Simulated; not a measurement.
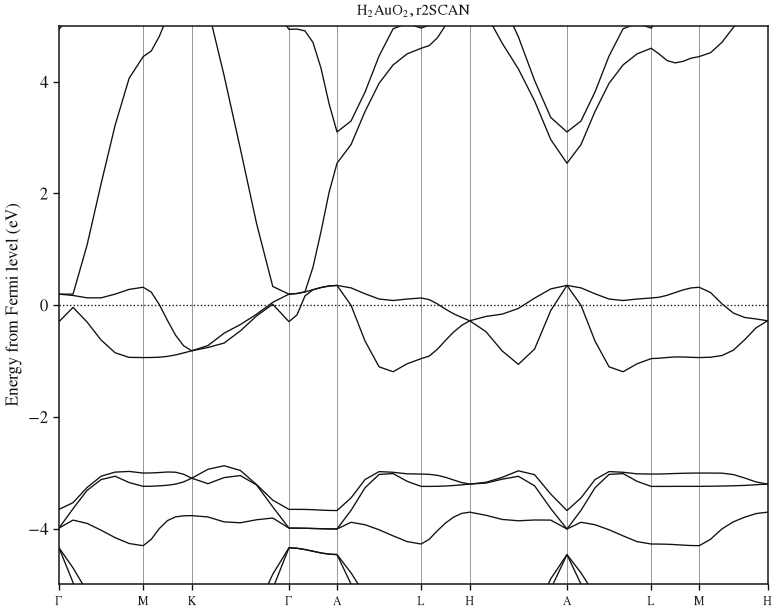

Band structure of H₂AuO₂, space group P-3m1 (No. 164), 5 atoms in the cell. Computed with an electronic-structure code: DFT with r2SCAN, PAW plane waves, no spin polarisation, 12×12×7 k mesh, 500 eV cutoff, Fermi-Dirac smearing of 0.046 eV. Energies are counted from the Fermi level. The path runs straight from each named point to the next. The path has few k points, so lines between them are rough.

A metal: bands cross the Fermi level along this path. At Γ the nearest levels lie 0.30 eV below and 0.20 eV above the Fermi level.

The structure was built from a prototype or by substitution, so it need not be a known phase. The electron count is odd and the run has no spin polarisation, so a magnetic state may lie lower. The atoms aren't at rest in this cell (largest force 3.5 eV/Å), so the relaxed material can differ. The cell is at 29 GPa in this functional. Spin-orbit coupling is left out, which matters for Au.

Time and hardware: the run behind this (5 atoms in its input) took 63 s of wall time on one thread (processor not recorded). The program was a development build.
